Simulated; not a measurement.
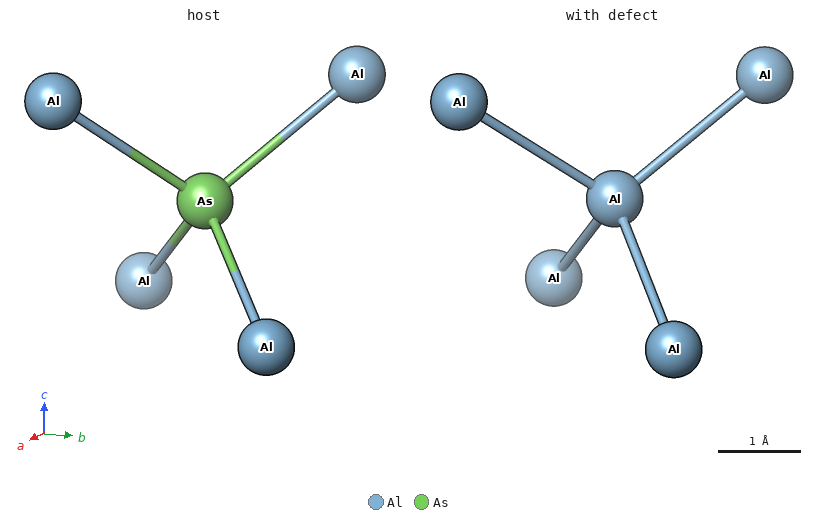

Left: perfect AlAs. Right: the same region with one point defect, after relaxing the atoms in a supercell of 64 sites. A ball-and-stick model of the atoms within 3.8 Å of one point, seen slightly off an axis.

Level of theory: DFT, PBEsol, PAW, plane waves. (plane-wave cutoff 420 eV; k-point mesh 1 × 1 × 1; mesh shifted by (0.25, 0.25, 0.25); no spin polarisation) Fermi-Dirac smearing of 0.01 eV. A uniform background neutralises the charged cell. The axes drawn are those of the host's conventional cell.

Q: What kind of defect was made?

A: An arsenic atom is replaced by aluminium.

The charge state of the cell is −2.

Q: How does the lattice respond?

A: In the host the As atom has 4 Al at 2.46 Å; the Al atom ends with 4 Al at 2.44 Å. Of the host's atoms, an aluminium atom moves furthest from its site, by 0.09 Å. The Al atom itself moves 0.07 Å from where it was put.

Limits of the set-up: the cell is charged, on a uniform background, and energies carry no finite-size correction.

Cost: the PBEsol relaxation behind this (64 atoms in its input) took 5.3 s of wall time on one NVIDIA GB200 GPU, with 8 threads of Arm Neoverse V2. The machine was shared with other jobs. The program was a development build.
